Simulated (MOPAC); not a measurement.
# CH6FGeNO (SMILES [OH][GeH2][NH]CF) at MNDO

Wanted: a structure relaxation of CH6FGeNO. 

Program for the calculation: MOPAC 23.2.5.

2 further runs of the same task are left out: 2 set aside as unsound or not needed.

### 1 Starting point

The species is CH6FGeNO (11 atoms), meant as a singlet with charge 0. SMILES: `[OH][GeH2][NH]CF`. All atoms were displaced at random from a relaxed shape. The run starts from this shape.

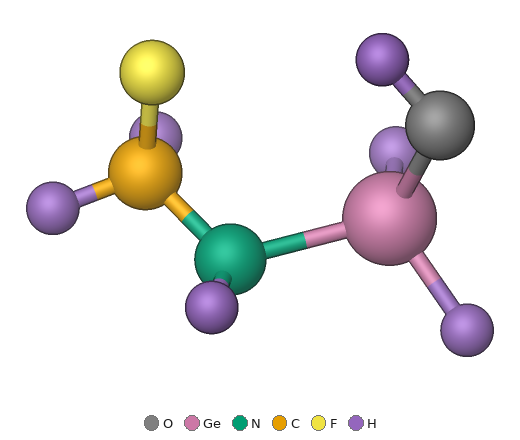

Viewed from a chosen angle; oxygen grey, germanium pink, nitrogen teal, carbon amber, fluorine yellow, hydrogen purple.

### 2 A structure relaxation at MNDO

The input, mol.mop:

```
MNDO GNORM=0.02 PRECISE MULLIK DISP CYCLES=300 AUX(PRECISION=6) THREADS=1
CH6FGeNO
[OH][GeH2][NH]CF
O     -1.359590     1.285658    -1.257678
Ge    -1.315704    -0.194556    -0.242030
N      0.399576    -0.879357    -0.130704
C      1.298573    -0.229851     0.703576
F      1.575945     1.093485     0.288608
H     -0.641245     1.903251    -0.973936
H     -1.721039     0.100681     1.202766
H     -2.207541    -1.175758    -0.999062
H      0.801679    -1.169487    -1.012723
H      2.288716    -0.741848     0.707254
H      0.921613    -0.144273     1.710652
```

Run with:

```console
mopac mol.mop
```

mol.out:

```text
MOPAC v23.2.5
MNDO CALCULATION RESULTS

 *  MNDO       - The MNDO Hamiltonian to be used
 *  PRECISE    - TIGHTER CRITERIA TO BE USED
 *  THREADS=1  - MULTI-THREADING NOT USED
 *  CYCLES=    - DO A MAXIMUM OF 300 STEPS
 *  GNORM      - EXIT WHEN GRADIENT NORM DROPS BELOW 0.020
 *  AUX        - OUTPUT AUXILIARY INFORMATION
 *  DISP       - PRINT DISPERSION AND HYDROGEN BOND ENERGIES
 *  MULLIK     - THE MULLIKEN ANALYSIS TO BE PERFORMED
MNDO GNORM=0.02 PRECISE MULLIK DISP CYCLES=300 AUX(PRECISION=6) THREADS=1
 CH6FGeNO
 [OH][GeH2][NH]CF
   ATOM   CHEMICAL          X               Y               Z
  NUMBER   SYMBOL      (ANGSTROMS)     (ANGSTROMS)     (ANGSTROMS)

     1       O         -1.35959000  *   1.28565800  *  -1.25767800  *
     2      Ge         -1.31570400  *  -0.19455600  *  -0.24203000  *
     3       N          0.39957600  *  -0.87935700  *  -0.13070400  *
     4       C          1.29857300  *  -0.22985100  *   0.70357600  *
     5       F          1.57594500  *   1.09348500  *   0.28860800  *
     6       H         -0.64124500  *   1.90325100  *  -0.97393600  *
     7       H         -1.72103900  *   0.10068100  *   1.20276600  *
     8       H         -2.20754100  *  -1.17575800  *  -0.99906200  *
     9       H          0.80167900  *  -1.16948700  *  -1.01272300  *
    10       H          2.28871600  *  -0.74184800  *   0.70725400  *
    11       H          0.92161300  *  -0.14427300  *   1.71065200  *

          CARTESIAN COORDINATES

    NO.       ATOM           X           Y           Z

     1         O         -1.3596      1.2857     -1.2577
     2        Ge         -1.3157     -0.1946     -0.2420
     3         N          0.3996     -0.8794     -0.1307
     4         C          1.2986     -0.2299      0.7036
     5         F          1.5759      1.0935      0.2886
     6         H         -0.6412      1.9033     -0.9739
     7         H         -1.7210      0.1007      1.2028
     8         H         -2.2075     -1.1758     -0.9991
     9         H          0.8017     -1.1695     -1.0127
    10         H          2.2887     -0.7418      0.7073
    11         H          0.9216     -0.1443      1.7107

           Empirical Formula: C H6 N O Ge F  =    11 atoms

      MOLECULAR POINT GROUP   :   C1

      RHF CALCULATION, NO. OF DOUBLY OCCUPIED LEVELS = 16

          Geometry optimization using EF

          DIAGONAL MATRIX USED AS START HESSIAN

 CYCLE:     1 TIME:   0.004 TIME LEFT:  2.00D  GRAD.:   184.233 HEAT: -102.0747
 CYCLE:     2 TIME:   0.004 TIME LEFT:  2.00D  GRAD.:    83.398 HEAT: -109.8624
 CYCLE:     3 TIME:   0.004 TIME LEFT:  2.00D  GRAD.:    57.491 HEAT: -112.2258
 CYCLE:     4 TIME:   0.004 TIME LEFT:  2.00D  GRAD.:    46.430 HEAT: -113.2936
 CYCLE:     5 TIME:   0.000 TIME LEFT:  2.00D  GRAD.:    67.164 HEAT: -113.5172
 CYCLE:     6 TIME:   0.004 TIME LEFT:  2.00D  GRAD.:    37.621 HEAT: -114.3111
 CYCLE:     7 TIME:   0.000 TIME LEFT:  2.00D  GRAD.:    22.955 HEAT: -114.6226
 CYCLE:     8 TIME:   0.004 TIME LEFT:  2.00D  GRAD.:    16.939 HEAT: -114.9183
 CYCLE:     9 TIME:   0.000 TIME LEFT:  2.00D  GRAD.:    41.591 HEAT: -114.9824
 CYCLE:    10 TIME:   0.000 TIME LEFT:  2.00D  GRAD.:    28.247 HEAT: -115.4316
 CYCLE:    11 TIME:   0.004 TIME LEFT:  2.00D  GRAD.:    21.842 HEAT: -115.7607
 CYCLE:    12 TIME:   0.000 TIME LEFT:  2.00D  GRAD.:    12.157 HEAT: -116.0840
 CYCLE:    13 TIME:   0.000 TIME LEFT:  2.00D  GRAD.:    11.351 HEAT: -116.3434
 CYCLE:    14 TIME:   0.004 TIME LEFT:  2.00D  GRAD.:     9.178 HEAT: -116.4946
 CYCLE:    15 TIME:   0.000 TIME LEFT:  2.00D  GRAD.:     7.188 HEAT: -116.6128
 CYCLE:    16 TIME:   0.000 TIME LEFT:  2.00D  GRAD.:     7.094 HEAT: -116.7143
 CYCLE:    17 TIME:   0.000 TIME LEFT:  2.00D  GRAD.:     8.040 HEAT: -116.8215
 CYCLE:    18 TIME:   0.004 TIME LEFT:  2.00D  GRAD.:     5.293 HEAT: -116.9042
 CYCLE:    19 TIME:   0.000 TIME LEFT:  2.00D  GRAD.:     4.384 HEAT: -116.9607
 CYCLE:    20 TIME:   0.000 TIME LEFT:  2.00D  GRAD.:     4.861 HEAT: -117.0039
 CYCLE:    21 TIME:   0.004 TIME LEFT:  2.00D  GRAD.:     4.217 HEAT: -117.0427
 CYCLE:    22 TIME:   0.000 TIME LEFT:  2.00D  GRAD.:     2.427 HEAT: -117.0653
 CYCLE:    23 TIME:   0.000 TIME LEFT:  2.00D  GRAD.:     2.226 HEAT: -117.0760
 CYCLE:    24 TIME:   0.004 TIME LEFT:  2.00D  GRAD.:     2.258 HEAT: -117.0846
 CYCLE:    25 TIME:   0.000 TIME LEFT:  2.00D  GRAD.:     2.261 HEAT: -117.0941
 CYCLE:    26 TIME:   0.000 TIME LEFT:  2.00D  GRAD.:     2.221 HEAT: -117.1025
 CYCLE:    27 TIME:   0.004 TIME LEFT:  2.00D  GRAD.:     2.182 HEAT: -117.1103
 CYCLE:    28 TIME:   0.000 TIME LEFT:  2.00D  GRAD.:     2.193 HEAT: -117.1194
 CYCLE:    29 TIME:   0.000 TIME LEFT:  2.00D  GRAD.:     2.192 HEAT: -117.1297
 CYCLE:    30 TIME:   0.000 TIME LEFT:  2.00D  GRAD.:     2.335 HEAT: -117.1405
 CYCLE:    31 TIME:   0.004 TIME LEFT:  2.00D  GRAD.:     2.802 HEAT: -117.1528
 CYCLE:    32 TIME:   0.000 TIME LEFT:  2.00D  GRAD.:     3.524 HEAT: -117.1708
 CYCLE:    33 TIME:   0.000 TIME LEFT:  2.00D  GRAD.:     4.859 HEAT: -117.2070
 CYCLE:    34 TIME:   0.004 TIME LEFT:  2.00D  GRAD.:     4.030 HEAT: -117.2366
 CYCLE:    35 TIME:   0.000 TIME LEFT:  2.00D  GRAD.:     5.378 HEAT: -117.2739
 CYCLE:    36 TIME:   0.004 TIME LEFT:  2.00D  GRAD.:     2.894 HEAT: -117.2789
 CYCLE:    37 TIME:   0.000 TIME LEFT:  2.00D  GRAD.:     1.311 HEAT: -117.2880
 CYCLE:    38 TIME:   0.000 TIME LEFT:  2.00D  GRAD.:     1.947 HEAT: -117.2936
 CYCLE:    39 TIME:   0.004 TIME LEFT:  2.00D  GRAD.:     2.429 HEAT: -117.3009
 CYCLE:    40 TIME:   0.000 TIME LEFT:  2.00D  GRAD.:     1.201 HEAT: -117.3052
 CYCLE:    41 TIME:   0.000 TIME LEFT:  2.00D  GRAD.:     1.123 HEAT: -117.3068
 CYCLE:    42 TIME:   0.004 TIME LEFT:  2.00D  GRAD.:     1.021 HEAT: -117.3089
 CYCLE:    43 TIME:   0.000 TIME LEFT:  2.00D  GRAD.:     1.028 HEAT: -117.3107
 CYCLE:    44 TIME:   0.000 TIME LEFT:  2.00D  GRAD.:     0.846 HEAT: -117.3124
 CYCLE:    45 TIME:   0.004 TIME LEFT:  2.00D  GRAD.:     0.947 HEAT: -117.3134
 CYCLE:    46 TIME:   0.000 TIME LEFT:  2.00D  GRAD.:     0.711 HEAT: -117.3146
 CYCLE:    47 TIME:   0.000 TIME LEFT:  2.00D  GRAD.:     0.420 HEAT: -117.3150
 CYCLE:    48 TIME:   0.000 TIME LEFT:  2.00D  GRAD.:     0.313 HEAT: -117.3153
 CYCLE:    49 TIME:   0.004 TIME LEFT:  2.00D  GRAD.:     0.180 HEAT: -117.3154
 CYCLE:    50 TIME:   0.000 TIME LEFT:  2.00D  GRAD.:     0.151 HEAT: -117.3155
 CYCLE:    51 TIME:   0.000 TIME LEFT:  2.00D  GRAD.:     0.240 HEAT: -117.3157
 CYCLE:    52 TIME:   0.004 TIME LEFT:  2.00D  GRAD.:     0.292 HEAT: -117.3159
 CYCLE:    53 TIME:   0.000 TIME LEFT:  2.00D  GRAD.:     0.456 HEAT: -117.3163
 CYCLE:    54 TIME:   0.000 TIME LEFT:  2.00D  GRAD.:     0.404 HEAT: -117.3166
 CYCLE:    55 TIME:   0.004 TIME LEFT:  2.00D  GRAD.:     0.570 HEAT: -117.3183
 CYCLE:    56 TIME:   0.000 TIME LEFT:  2.00D  GRAD.:     0.799 HEAT: -117.3198
 CYCLE:    57 TIME:   0.000 TIME LEFT:  2.00D  GRAD.:     3.943 HEAT: -117.3191
 CYCLE:    58 TIME:   0.004 TIME LEFT:  2.00D  GRAD.:     0.650 HEAT: -117.3240
 CYCLE:    59 TIME:   0.000 TIME LEFT:  2.00D  GRAD.:     0.617 HEAT: -117.3253
 CYCLE:    60 TIME:   0.000 TIME LEFT:  2.00D  GRAD.:     0.924 HEAT: -117.3268
 CYCLE:    61 TIME:   0.004 TIME LEFT:  2.00D  GRAD.:     0.959 HEAT: -117.3277
 CYCLE:    62 TIME:   0.000 TIME LEFT:  2.00D  GRAD.:     0.403 HEAT: -117.3288
 CYCLE:    63 TIME:   0.000 TIME LEFT:  2.00D  GRAD.:     0.407 HEAT: -117.3290
 CYCLE:    64 TIME:   0.004 TIME LEFT:  2.00D  GRAD.:     0.208 HEAT: -117.3291
 CYCLE:    65 TIME:   0.000 TIME LEFT:  2.00D  GRAD.:     0.267 HEAT: -117.3291
 CYCLE:    66 TIME:   0.000 TIME LEFT:  2.00D  GRAD.:     0.147 HEAT: -117.3292
 CYCLE:    67 TIME:   0.004 TIME LEFT:  2.00D  GRAD.:     0.179 HEAT: -117.3292
 CYCLE:    68 TIME:   0.000 TIME LEFT:  2.00D  GRAD.:     0.077 HEAT: -117.3292
 CYCLE:    69 TIME:   0.004 TIME LEFT:  2.00D  GRAD.:     0.083 HEAT: -117.3292
 CYCLE:    70 TIME:   0.000 TIME LEFT:  2.00D  GRAD.:     0.089 HEAT: -117.3292
 CYCLE:    71 TIME:   0.000 TIME LEFT:  2.00D  GRAD.:     0.133 HEAT: -117.3292
 CYCLE:    72 TIME:   0.004 TIME LEFT:  2.00D  GRAD.:     0.177 HEAT: -117.3293
 CYCLE:    73 TIME:   0.000 TIME LEFT:  2.00D  GRAD.:     0.393 HEAT: -117.3293
 CYCLE:    74 TIME:   0.000 TIME LEFT:  2.00D  GRAD.:     0.244 HEAT: -117.3294
 CYCLE:    75 TIME:   0.004 TIME LEFT:  2.00D  GRAD.:     0.092 HEAT: -117.3294
 CYCLE:    76 TIME:   0.000 TIME LEFT:  2.00D  GRAD.:     0.096 HEAT: -117.3295
 CYCLE:    77 TIME:   0.000 TIME LEFT:  2.00D  GRAD.:     0.383 HEAT: -117.3292
 CYCLE:    78 TIME:   0.004 TIME LEFT:  2.00D  GRAD.:     0.096 HEAT: -117.3295
 CYCLE:    79 TIME:   0.000 TIME LEFT:  2.00D  GRAD.:     0.047 HEAT: -117.3295
 CYCLE:    80 TIME:   0.000 TIME LEFT:  2.00D  GRAD.:     0.394 HEAT: -117.3293
 CYCLE:    81 TIME:   0.004 TIME LEFT:  2.00D  GRAD.:     0.015 HEAT: -117.3295

     GRADIENT =  0.01460 IS LESS THAN CUTOFF =  0.02000

 -------------------------------------------------------------------------------
 MNDO GNORM=0.02 PRECISE MULLIK DISP CYCLES=300 AUX(PRECISION=6) THREADS=1
 CH6FGeNO
 [OH][GeH2][NH]CF

     GEOMETRY OPTIMISED USING EIGENVECTOR FOLLOWING (EF).
     SCF FIELD WAS ACHIEVED

                              MNDO CALCULATION

          FINAL HEAT OF FORMATION =       -117.32954 KCAL/MOL =    -490.90680 KJ/MOL

          TOTAL ENERGY            =     -30060.42302 KCAL/MOL = ELECTRONIC ENERGY + CORE-CORE REPULSION
          ENERGY OF ATOMS         =      29943.09348 KCAL/MOL
                              SUM =       -117.32954 KCAL/MOL
          DISPERSION ENERGY       =          0.00000 KCAL/MOL
                              SUM =       -117.32954 KCAL/MOL = FINAL HEAT OF FORMATION

          TOTAL ENERGY            =      -1303.54332 EV
          ELECTRONIC ENERGY       =      -3685.66299 EV
          CORE-CORE REPULSION     =       2382.11967 EV
          COSMO AREA              =        129.39 SQUARE ANGSTROMS
          COSMO VOLUME            =        119.02 CUBIC ANGSTROMS

          GRADIENT NORM           =          0.01460          =       0.00440 PER ATOM
          IONIZATION POTENTIAL    =         10.506259 EV
          HOMO LUMO ENERGIES (EV) =        -10.506  1.365
          NO. OF FILLED LEVELS    =         16
          MOLECULAR WEIGHT        =        139.6529         POINT GROUP:  C1

          MOLECULAR DIMENSIONS (Angstroms)

            Atom       Atom       Distance
            H    10    H     6     4.98085
            H     8    F     5     4.47615
            H     7    H     9     3.25170

          SCF CALCULATIONS        =         87

          WALL-CLOCK TIME         =      0.117 SECONDS
          COMPUTATION TIME        =      0.116 SECONDS

   ATOM   CHEMICAL          X               Y               Z
  NUMBER   SYMBOL      (ANGSTROMS)     (ANGSTROMS)     (ANGSTROMS)

     1       O         -1.61427194  *   1.16382826  *  -1.40274596  *
     2      Ge         -1.39692244  *  -0.17910669  *  -0.23791980  *
     3       N          0.43167971  *  -0.56589614  *  -0.24766691  *
     4       C          1.43363541  *  -0.27151929  *   0.74127909  *
     5       F          1.92871734  *   0.98063531  *   0.55125490  *
     6       H         -1.11585569  *   1.94804791  *  -1.42184172  *
     7       H         -1.79058186  *   0.27161856  *   1.12729944  *
     8       H         -2.16540295  *  -1.34932609  *  -0.75042474  *
     9       H          0.82903399  *  -0.92695758  *  -1.08610913  *
    10       H          2.28206417  *  -1.01307147  *   0.69825557  *
    11       H          0.98937514  *  -0.33820661  *   1.77643185  *

                             CARTESIAN COORDINATES

   1    O       -1.614271941     1.163828257    -1.402745955
   2   Ge       -1.396922441    -0.179106687    -0.237919801
   3    N        0.431679705    -0.565896136    -0.247666914
   4    C        1.433635414    -0.271519288     0.741279092
   5    F        1.928717344     0.980635306     0.551254897
   6    H       -1.115855688     1.948047911    -1.421841722
   7    H       -1.790581864     0.271618563     1.127299435
   8    H       -2.165402947    -1.349326088    -0.750424740
   9    H        0.829033994    -0.926957576    -1.086109130
  10    H        2.282064172    -1.013071474     0.698255569
  11    H        0.989375141    -0.338206614     1.776431850

           Empirical Formula: C H6 N O Ge F  =    11 atoms

      MOLECULAR POINT GROUP   :   C1

                  EIGENVALUES
 -46.01943 -38.64893 -33.82003 -24.57617 -18.10732 -17.90098 -17.36666 -17.17850
 -15.57250 -14.63009 -13.69872 -13.07973 -12.55243 -12.13355 -11.49440 -10.50626
   1.36524   2.16510   2.32064   3.12839   3.34136   4.09484   5.23911   5.32447
   6.28008   7.20005

              NET ATOMIC CHARGES AND DIPOLE CONTRIBUTIONS

  ATOM NO.   TYPE          CHARGE      No. of ELECS.   s-Pop       p-Pop
    1          O          -0.708062        6.7081     1.79712     4.91094
    2         Ge           1.818357        2.1816     0.78086     1.40078
    3          N          -0.796869        5.7969     1.56803     4.22884
    4          C           0.385533        3.6145     1.19211     2.42236
    5          F          -0.270742        7.2707     1.89181     5.37893
    6          H           0.203778        0.7962     0.79622
    7          H          -0.394382        1.3944     1.39438
    8          H          -0.382533        1.3825     1.38253
    9          H           0.143882        0.8561     0.85612
   10          H           0.002600        0.9974     0.99740
   11          H          -0.001562        1.0016     1.00156
 DIPOLE           X         Y         Z       TOTAL
 POINT-CHG.    -1.344    -1.914     1.393     2.722
 HYBRID         1.211     0.381    -0.322     1.309
 SUM           -0.133    -1.533     1.071     1.874

          ATOMIC ORBITAL ELECTRON POPULATIONS

     Atom    s        px        py        pz
    1  O   1.79712   1.74764   1.35579   1.80751
    2 Ge   0.78086   0.43680   0.49042   0.47356
    3  N   1.56803   1.23585   1.79955   1.19343
    4  C   1.19211   0.83844   0.72461   0.85931
    5  F   1.89181   1.89837   1.51770   1.96286
    6  H   0.79622
    7  H   1.39438
    8  H   1.38253
    9  H   0.85612
   10  H   0.99740
   11  H   1.00156

           MULLIKEN POPULATION ANALYSIS

        MULLIKEN POPULATIONS AND CHARGES

      NO.  ATOM   POPULATION      CHARGE
        1    O     6.809528     -0.809528
        2   Ge     1.865197      2.134803
        3    N     5.947474     -0.947474
        4    C     3.615384      0.384616
        5    F     7.306859     -0.306859
        6    H     0.752725      0.247275
        7    H     1.482259     -0.482259
        8    H     1.468486     -0.468486
        9    H     0.811437      0.188563
       10    H     0.966859      0.033141
       11    H     0.973791      0.026209

 *                    *
 * JOB ENDED NORMALLY *
 *                    *

 TOTAL JOB TIME:             0.12 SECONDS

 == MOPAC DONE ==
```

Run time: 0.14 s. Hardware: 1 thread of Intel Xeon 6975P-C (Granite Rapids), shared host.

Step by step:

```csv
step,energy from the first frame kept (eV),largest force (eV/Å)
0,0.0000,4.4635
4,-0.4962,1.8040
8,-0.5597,1.1513
12,-0.6187,0.2467
16,-0.6395,0.1809
20,-0.6491,0.0954
24,-0.6513,0.0536
28,-0.6528,0.0451
32,-0.6562,0.1148
36,-0.6597,0.0284
40,-0.6605,0.0217
44,-0.6608,0.0243
48,-0.6609,0.0039
52,-0.6609,0.0124
56,-0.6611,0.1254
60,-0.6614,0.0246
64,-0.6615,0.0066
68,-0.6615,0.0020
72,-0.6615,0.0090
76,-0.6615,0.0095
80,-0.6615,0.0003
```

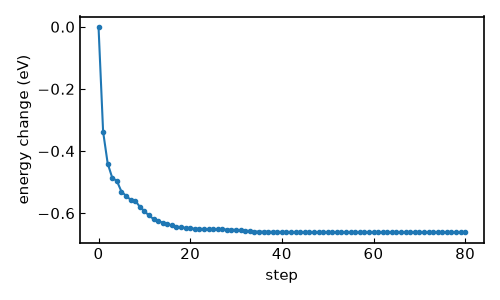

Energy along the run.

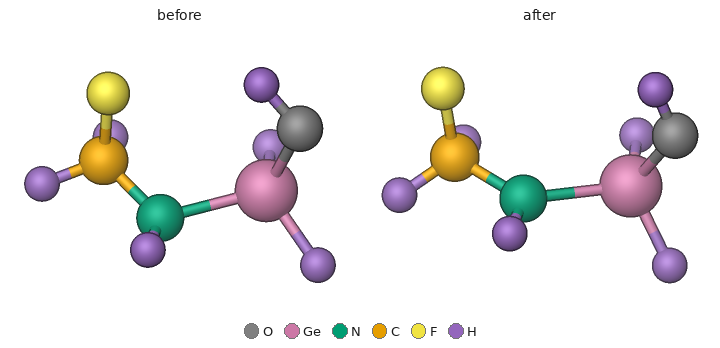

Before and after, at one scale.

After the run. Bond lengths: O1–Ge2 1.791 Å, Ge2–N3 1.869 Å, N3–C4 1.438 Å, C4–F5 1.360 Å, O1–H6 0.929 Å, Ge2–H7 1.491 Å, Ge2–H8 1.491 Å, N3–H9 0.996 Å, C4–H10 1.128 Å, C4–H11 1.128 Å. Some angles: O1–Ge2–N3 105.7°, Ge2–N3–C4 129.5°, N3–C4–F5 110.2°, O1–Ge2–H7 109.7°, O1–Ge2–H8 107.6°, N3–Ge2–H7 109.0°, N3–Ge2–H8 109.9°, Ge2–O1–H6 125.5°, Ge2–N3–H9 118.0°, C4–N3–H9 112.0°.

### 3 Results

Level: MNDO.

| quantity | value |
| --- | --- |
| total energy at the end | -47.90433 Eh |
| dipole moment | 1.87 D |
| HOMO energy | -10.51 eV |
| LUMO energy | 1.36 eV |
| HOMO–LUMO gap | 11.87 eV |
| heat of formation | -117.3 kcal/mol |

What this shows: At the final geometry: Bond lengths: O1–Ge2 1.791 Å, Ge2–N3 1.869 Å, N3–C4 1.438 Å, C4–F5 1.360 Å, O1–H6 0.929 Å, Ge2–H7 1.491 Å, Ge2–H8 1.491 Å, N3–H9 0.996 Å, C4–H10 1.128 Å, C4–H11 1.128 Å. Some angles: O1–Ge2–N3 105.7°, Ge2–N3–C4 129.5°, N3–C4–F5 110.2°, O1–Ge2–H7 109.7°, O1–Ge2–H8 107.6°, N3–Ge2–H7 109.0°, N3–Ge2–H8 109.9°, Ge2–O1–H6 125.5°, Ge2–N3–H9 118.0°, C4–N3–H9 112.0°. The optimisation took 80 steps and changed the energy by -0.662 eV. Mulliken charges run from -0.95 on N3 to +2.13 on Ge2.
